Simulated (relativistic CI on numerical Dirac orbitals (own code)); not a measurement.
## Mn²⁺: relativistic CI calculation

System: Mn²⁺.
Method: Dirac-Coulomb-Breit CI, KLI orbitals optimised for each configuration, model QED (radiative potential, 1s self-energy scaled to tabulated hydrogen-like ionisation energies), valence Slater integrals scaled by 0.9, one configuration in a parametric crystal field (relativistic CI on numerical Dirac orbitals, in-house).

**Input file**
```
atom Mn  Z=25  charge=2  electrons=23
nucleus A=55  rms_radius_fm=3.7057
hamiltonian dirac-coulomb  breit=on  qed=on  c_scale=1
orbitals kli  potential=per-configuration
slater_scale 0.9
correlation none
mixing on
configurations
  [Ar] 3d5
end
crystal_field Oh 10Dq=15550
```

The program writes its results to a structured record and prints no log; tables and figures of this report are taken from that record.

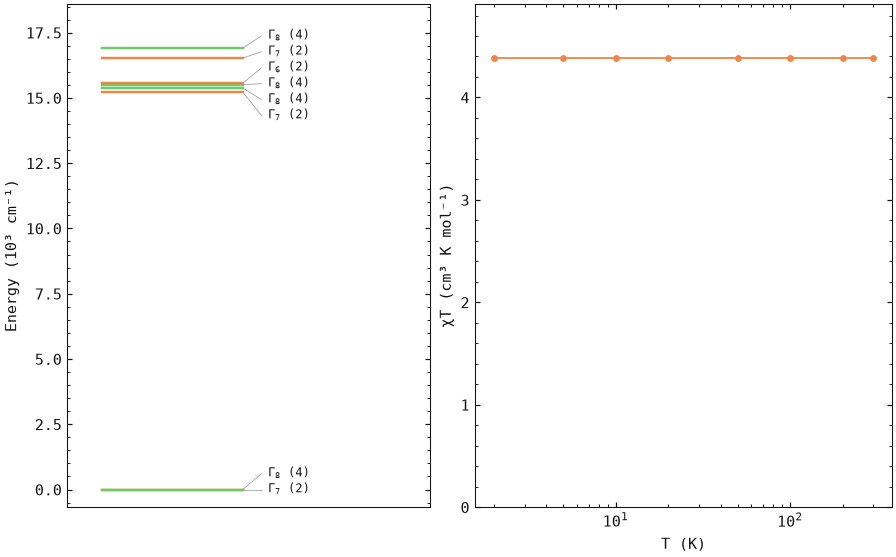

Fig. 1: Mn²⁺ (3d⁵) in a field of Oh symmetry with 10Dq = 15,550 cm⁻¹. Labels give the double-group representation and, in brackets, the degeneracy; the lowest 8 of 84 levels are drawn. One open-shell configuration in a parametric field without covalency; powder susceptibility by Van Vleck's formula. The ground level is Γ₇, a Kramers doublet, with total spin S = 2.50 (from expectation values); its principal g values, for an effective spin of 1/2, are 3.34, 3.34 and 3.34. The next level lies at 0.0066 cm⁻¹ (Γ₈). The field lowers the ground state by 4 cm⁻¹ against the free ion. χT is 4.39 cm³ K mol⁻¹ at 2 K, 4.39 at 50 K and 4.39 at 300 K, an effective moment of 5.92 μB at room temperature.

**Key numbers**

- outcome: converged
- levels computed: 84
- hardware: 1 CPU thread, shared host

**Notes**

Caveats: the configuration is the one typed, which at low charge need not be the free ion's ground configuration.
